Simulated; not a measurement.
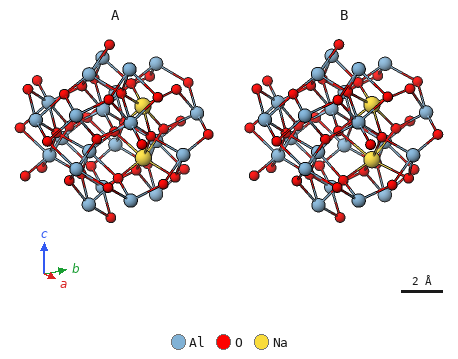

Two geometries of a defect cell of composition Al46O72Na2, drawn at one scale. One is the start of a relaxation, the other its converged end. The picture is a ball-and-stick view of the atoms within 5.0 Å of the atom that moves most (axes of the cell of the calculation (origin shifted)), seen slightly off an axis.

Level of theory: DFT, PBEsol, PAW, plane waves. Set-up: plane-wave cutoff 420 eV; k-point mesh 1 × 1 × 1; mesh shifted by (0.25, 0.25, 0.25); no spin polarisation; atoms relaxed in a fixed cell; force threshold 0.03 eV/Å; at most 80 steps.

> Which geometry has the lower energy?

Structure B is the relaxed one. The atoms of the start lie slightly off their symmetric places, so part of the fall in energy undoes that. The energy falls by 5.179 eV per cell of the calculation in 6 accepted moves (7 points after the start). The largest force component goes from 4.2 to 0.015 eV/Å. 1 step only repeated the SCF at the same geometry. The atom that moves furthest is an O atom (0.26 Å along [−1 −1 0]). By element the largest moves are O 0.26 Å, Al 0.09 Å, Na 0.09 Å. The cell stays as it was. Near-neighbour distances that change, for instance: Na–O 1.932 → 2.187 Å, Na–O 1.948 → 2.198 Å, Na–O 1.969 → 2.198 Å, Na–O 1.869 → 2.078 Å. Bond angles that change, for instance: Al–O–Al 120.0° → 135.3°, Al–O–Al 119.8° → 134.5°, Al–O–Al 121.1° → 135.3°. Cost: 19 s on 1 × NVIDIA H100 80GB HBM3 with 4 threads of AMD EPYC 7R13 Processor, peak memory 1.5 GiB.
